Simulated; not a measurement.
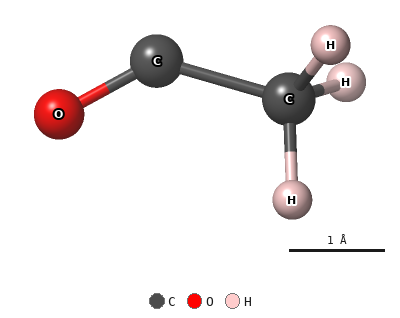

The input geometry (ball-and-stick view, seen at a tilt). Bond lengths as drawn: C–C 1.46 Å, C–H 1.09 Å and C–O 1.17 Å.

**C2H3O (charge +1): single-point calculation**

The run: single-point calculation of C2H3O, charge +1. Method and program: PBE0/pcseg-1, RKS, dispersion D4.

**Input**
```yaml
basis:
  gaussian:
    orbitals: pcseg-1.json
    ghost_atoms: [{symbol: C, position_ang: [-1.670510, -0.284870, 1.008950]}, {symbol: N, position_ang: [-0.621750, 0.253020, 0.555430]}, {symbol: H, position_ang: [-2.334840, 0.216710, 1.704020]}, {symbol: H, position_ang: [-1.910970, -1.298160, 0.683080]}, {symbol: H, position_ang: [-0.338020, 1.199330, 0.818840]}]
crystal:
  periodic: [false, false, false]
  atoms:
    - {symbol: C, position_ang: [1.940760, 0.333240, -1.183010]}
    - {symbol: C, position_ang: [0.808160, -0.509230, -0.792430]}
    - {symbol: O, position_ang: [0.475930, -1.598440, -1.070330]}
    - {symbol: H, position_ang: [2.551660, -0.194980, -1.913450]}
    - {symbol: H, position_ang: [1.599380, 1.273610, -1.617170]}
    - {symbol: H, position_ang: [2.558970, 0.571510, -0.315960]}
total_charge: 1
hamiltonian:
  xc: pbe0
  dispersion: d4
```

Command:
```bash
dft run run.yaml --threads 1 --pin off --max-ram 2610MiB --events-out events.jsonl --progress --plain --runs-dir runs
```

**What the program printed**
```
Functional definition: PBE0
  name "PBE0"
  parameter a = 0.25
  parameter kappa = 0.804
  parameter beta = 0.06672455060314922
  exchange = (1 - a)*pbe_x(kappa = kappa, mu = beta*pi^2/3) + a*exact_x
  correlation = pbe_c(beta = beta)
958 factors; their error is unknown
mean field evaluation 1: about -4144.4617 eV, gradient 7.1e1 eV
mean field evaluation 2: about -4115.3917 eV, gradient 1.4e2 eV
mean field evaluation 4: about -4154.2801 eV, gradient 4.8e0 eV
mean field evaluation 8: about -4154.3339 eV, gradient 1.3e-1 eV
mean field -4154.32684755 eV, -152.6686957435 hartree, gradient 7.5e-5 eV, S^2 0.000000; 0 other end points of the search recorded, 0 dependent functions left out
reference -4154.32686795 eV, -152.6686964934 hartree; 11, 11 occupied and 89, 89 virtual orbitals, 958 factors
Total energy: -4154.36509943 eV, -152.6701014741 hartree
```

**Key numbers**

- outcome: converged
- total energy: −152.670101 hartree
- SCF energy: −152.668696 hartree
- dispersion energy: −0.001405 hartree
- basis functions: 100
- SCF solution under orbital rotations: stable
- hardware: 1 thread of Intel Xeon @ 2.50GHz (Skylake/Cascade Lake), 189 GiB of memory available, shared host
- wall time: 3.6 s
- peak memory: 0.16 GiB
